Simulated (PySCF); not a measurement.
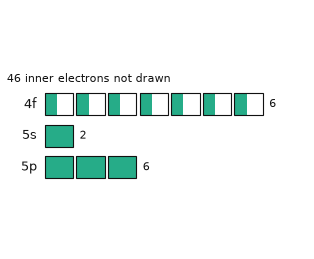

Fig. 1: The outer shells of the nominal configuration: a box for each of the 2l + 1 orbitals, shaded by the share of the shell that is filled, with the electron count at the right.

# Run report: Sm²⁺, atomic calculation

Sm²⁺, configuration 1s2 2s2 2p6 3s2 3p6 3d10 4s2 4p6 4d10 4f6 5s2 5p6, multiplicity 7. Computed at this level: unrestricted r2SCANh, x2c-TZVPPall plus 1 even-tempered diffuse shell per l, spin-free X2C-1e, Gaussian nucleus (PySCF).

**The input**
```python
from pyscf import gto, scf, dft, mp, cc
import basis_set_exchange as bse
mol = gto.M(atom="Sm 0 0 0", charge=2, spin=6, symmetry="D2h",
            basis=gto.basis.parse(bse.get_basis("x2c-TZVPPall", elements=["Sm"], fmt="nwchem", augment_diffuse=1)),
            nucmod="G")
mf = dft.UKS(mol, xc="HYB_MGGA_XC_R2SCANH").sfx2c1e()
mf.irrep_nelec = {'Ag': (9, 9), 'B1g': (2, 2), 'B2g': (2, 2), 'B3g': (2, 2), 'Au': (1, 0), 'B1u': (6, 4), 'B2u': (6, 4), 'B3u': (5, 4)}
mf.kernel()
```

The script is an equivalent of what the driver set up; the driver started from orbitals of its own, so the log can be shorter than this script's would be, and it computed the properties (radii, ⟨L²⟩, response) afterwards. It held the occupations shell by shell, which the script's counts by irreducible representation don't always enforce.

Hardware: 1 CPU thread, shared host.

**Log (extracts)**
```
damping factor = 0
level_shift factor = 0
DIIS = <class 'pyscf.scf.diis.CDIIS'>
diis_start_cycle = 1
diis_space = 10
diis_damp = 0
SCF conv_tol = 1e-09
SCF conv_tol_grad = None
number electrons alpha = 33  beta = 27
XC functionals = HYB_MGGA_XC_R2SCANH
    M. Bursch, H. Neugebauer, S. Ehlert, and S. Grimme.,  J. Chem. Phys. 156, 134105 (2022)
cycle= 1 E= -10425.9978614591  delta_E= -0.0188  |g|= 0.188  |ddm|= 0.214
cycle= 2 E= -10425.9928394441  delta_E= 0.00502  |g|= 0.282  |ddm|= 0.232
cycle= 3 E= -10426.0020648603  delta_E= -0.00923  |g|= 0.00504  |ddm|= 0.126
cycle= 4 E= -10426.002067614  delta_E= -2.75e-06  |g|= 0.00186  |ddm|= 0.00284
cycle= 5 E= -10426.0020681043  delta_E= -4.9e-07  |g|= 0.000288  |ddm|= 0.00171
cycle= 6 E= -10426.0020681188  delta_E= -1.45e-08  |g|= 2.1e-05  |ddm|= 0.000202
cycle= 7 E= -10426.0020681206  delta_E= -1.8e-09  |g|= 2.03e-05  |ddm|= 7.49e-05
cycle= 8 E= -10426.002068119  delta_E= 1.58e-09  |g|= 1.81e-05  |ddm|= 6.32e-05
cycle= 9 E= -10426.0020681137  delta_E= 5.27e-09  |g|= 4.6e-07  |ddm|= 0.000449
cycle= 10 E= -10426.0020681137  delta_E= -3.64e-12  |g|= 4.82e-08  |ddm|= 6.72e-06
converged SCF energy = -10426.0020681137  <S^2> = 12.006665  2S+1 = 7.0019042
```

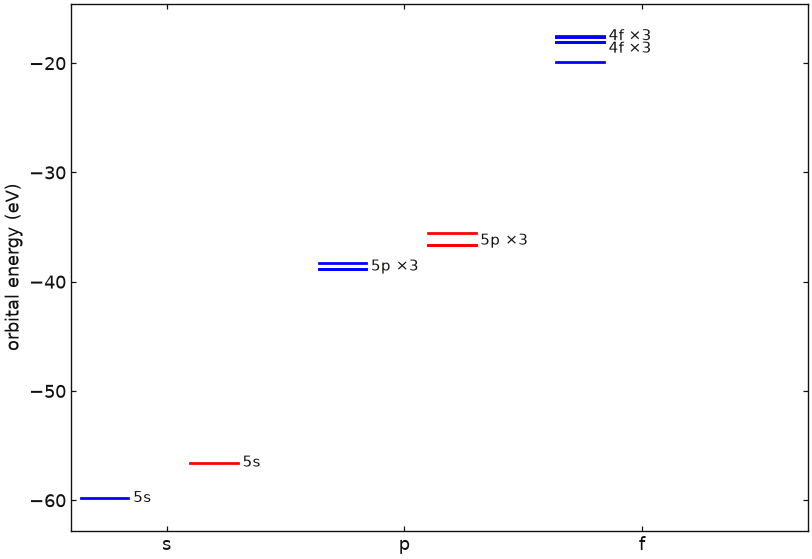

Fig. 2: Orbital energies of the mean field, from the top down to −59.8 eV, by angular momentum, α spin at the left of each column and β at the right; ×n counts the orbitals under one label. The highest filled orbital is 4f α at −17.5 eV, the lowest empty one f α at −14.7 eV.

**Summary**

```
      quantity                   value
       outcome               converged
  total energy     −10426.0021 hartree
          ⟨S²⟩                  12.007
          ⟨L²⟩                   12.01
SCF iterations                      10
      CPU time  23 s (integrals apart)
```
